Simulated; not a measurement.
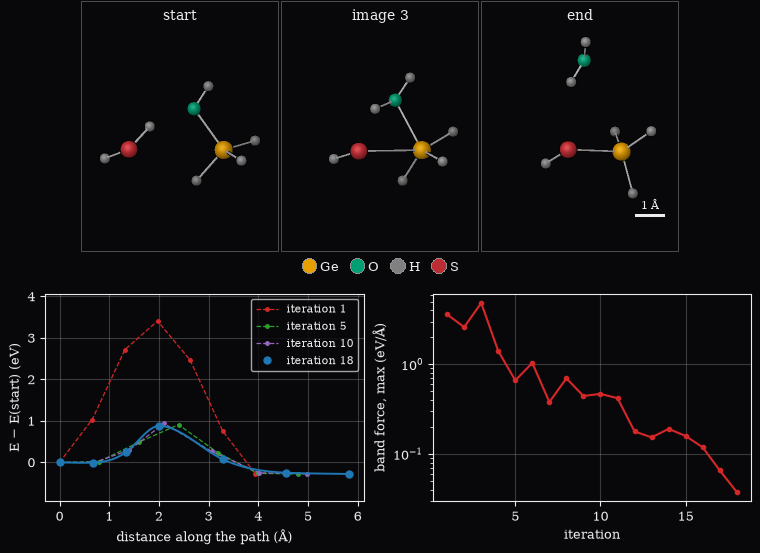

NEB run on GeH$_{6}$SO. Images are numbered from 0 (start) to 6 (end). The plot follows the band through its iterations. The picture is a ball-and-stick view, seen at a tilt.

Method: RKS PBE0-D4/def2-SVP. Settings: 5 movable images; climbing image.

Judge this run.

The run is converged, with reservations. The band converged in 18 iterations. The largest component of the band force went from 3.6 to 0.038 eV/Å. The climbing image converged on the top of the path. The largest force component is 0.22 eV/Å at the start and 0.29 eV/Å at the end; unless such forces sit on atoms held in place, that end is no minimum, and the barrier measured from it can be far off. The first iteration put the highest image at 3.41 eV. The highest point, image 3, lies 0.88 eV above the start and 1.16 eV above the end; the end is at −0.28 eV relative to the start.

Cost: the run behind this (9 atoms in its input) needed 2.6 min of wall time on 4 threads of Arm Neoverse V1. Command: `dft run in.yaml --threads 4 --pin off --events-out ev --progress --plain --max-ram 9574MiB`. The host was shared, and the program was a development build.
